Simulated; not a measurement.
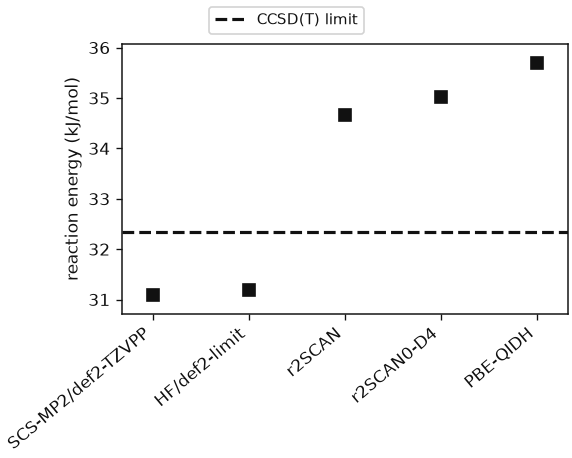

Electronic reaction energy of CH₈AlNSi ([NH2][AlH][CH2][SiH3]) + CH₆BNS (CNBS) → CH₇AlN₂ (C[NH][AlH][NH2]) + CH₇BSSi ([SiH3]CBS) (SMILES in brackets) at several levels (functionals in def2-TZVPP unless a basis is named), isolated molecules at PBE0-D4 triple-zeta geometries, minima by their frequencies, no zero-point or thermal terms. The line is frozen-core CCSD(T) at the basis limit (MP2 extrapolated from triple and quadruple zeta, plus CCSD(T) less MP2 in a smaller set). PBE-QIDH holds a correlation term that converges slowly with the basis, so part of the distance to the limit is basis error. No dispersion term is added to r2SCAN and PBE-QIDH. The distance of SCS-MP2/def2-TZVPP to the limit includes basis error.

Q: Which level comes closest to the line (CCSD(T) limit), and which misses most?

A: Closest HF/def2-limit (31.2 kJ/mol), against 32.3 kJ/mol; farthest PBE-QIDH (35.7 kJ/mol).

Q: Give the values.

A:
| level | kJ/mol | less CCSD(T) limit |
| --- | --- | --- |
| SCS-MP2/def2-TZVPP | 31.1 | −1.3 |
| HF/def2-limit | 31.2 | −1.1 |
| r2SCAN | 34.7 | 2.3 |
| r2SCAN0-D4 | 35.0 | 2.7 |
| PBE-QIDH | 35.7 | 3.4 |
| CCSD(T) limit | 32.3 | 0.0 |

Known limits of this run: one conformer of each flexible molecule.
